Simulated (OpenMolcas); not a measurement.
**C3H12AlN (SMILES C[N+](C)(C)[AlH3-]): methods side by side**

The species is C3H12AlN (17 atoms), meant as a singlet with charge 0. As SMILES, `C[N+](C)(C)[AlH3-]`. The coordinates come from a PBE0-D4/def2-TZVP relaxation.

Each level gives the HOMO–LUMO gap (eV). The values are calculated.

```json
{"level": "HF/6-31G* (spherical functions)", "kind": "Hartree–Fock", "program": "OpenMolcas", "value (eV)": "14.08", "CPU time": "10 s"}
{"level": "revPBE/6-31G* (spherical functions)", "kind": "GGA", "program": "OpenMolcas", "value (eV)": "6.13", "CPU time": "66 s"}
{"level": "M06-L/6-31G* (spherical functions)", "kind": "meta-GGA", "program": "OpenMolcas", "value (eV)": "6.94", "CPU time": "82 s"}
{"level": "TPSS/6-31G* (spherical functions)", "kind": "meta-GGA", "program": "OpenMolcas", "value (eV)": "6.54", "CPU time": "85 s"}
{"level": "M06-2X/6-31G* (spherical functions)", "kind": "hybrid meta-GGA", "program": "OpenMolcas", "value (eV)": "9.81", "CPU time": "82 s"}
{"level": "PBE0/6-31G* (spherical functions)", "kind": "global hybrid", "program": "OpenMolcas", "value (eV)": "8.10", "CPU time": "67 s"}
{"level": "B3LYP/6-31G* (Cartesian functions)", "kind": "global hybrid", "program": "OpenMolcas", "value (eV)": "7.72", "CPU time": "71 s"}
{"level": "B2PLYP/6-31G* (spherical functions)", "kind": "double hybrid", "program": "OpenMolcas", "value (eV)": "10.38", "CPU time": "33 s"}
```

The values span 6.13 to 14.08 eV. Orbital gaps aren't excitation energies, and those of double hybrids come from the SCF part alone; they tend to grow with the share of exact exchange. CPU times are rough (shared hosts): they show what a rung costs within a factor of a few.

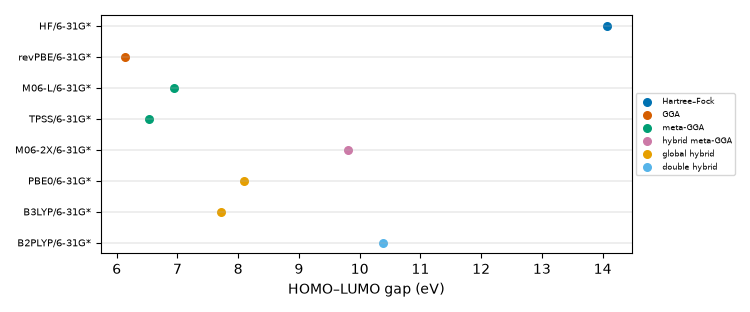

The values of the table, level by level.

Hardware for the timed runs behind this: one thread of Intel Xeon 6975P-C (Granite Rapids). The machines were shared with other jobs.
